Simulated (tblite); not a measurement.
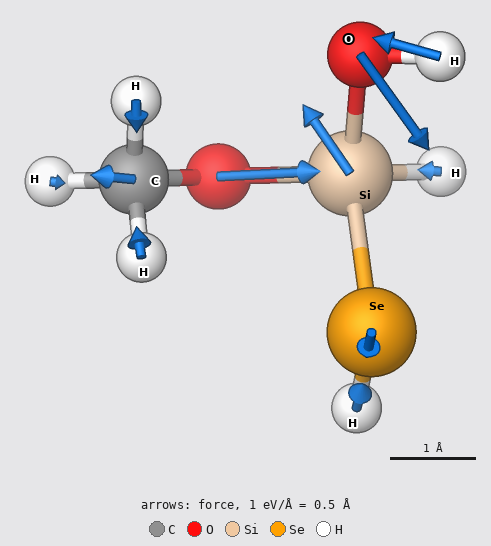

Starting geometry of CH6O2SeSi with the computed forces as blue arrows. A ball-and-stick model, seen face on.

Computed with GFN2-xTB geometry optimisation, dihedral held, gas phase in tblite 0.8.0. 

Is this structure relaxed? If not, where do the atoms go?

It isn't relaxed: the largest force vector, on an O atom, is 2.93 eV/Å. The final displacements follow the starting forces only in part (cosine between the two patterns 0.35). After 48 geometry steps the energy has fallen by 0.710 eV. The atom that moves furthest after the best rigid fit is an H atom (0.39 Å). Largest moves by element: H 0.39 Å, Se 0.34 Å, O 0.26 Å, C 0.11 Å, Si 0.07 Å. Among the contacts that change: O–Si 1.721 → 1.604 Å, O–Si 1.731 → 1.617 Å, H–Se 1.533 → 1.429 Å, H–O 0.997 → 0.954 Å. Bond angles that change, for instance: C–O–Si 109.9° → 130.2°, Si–O–H 103.9° → 122.1°, O–Si–H 111.0° → 100.8°. Among other motions, groups turn about O–Si by about 25°.

The GFN2-xTB geometry optimisation behind this (11 atoms in its input) took 0.35 s on one thread of Arm Neoverse V1, with a peak memory of 0.18 GiB. The host was shared with other jobs, which can slow a run.
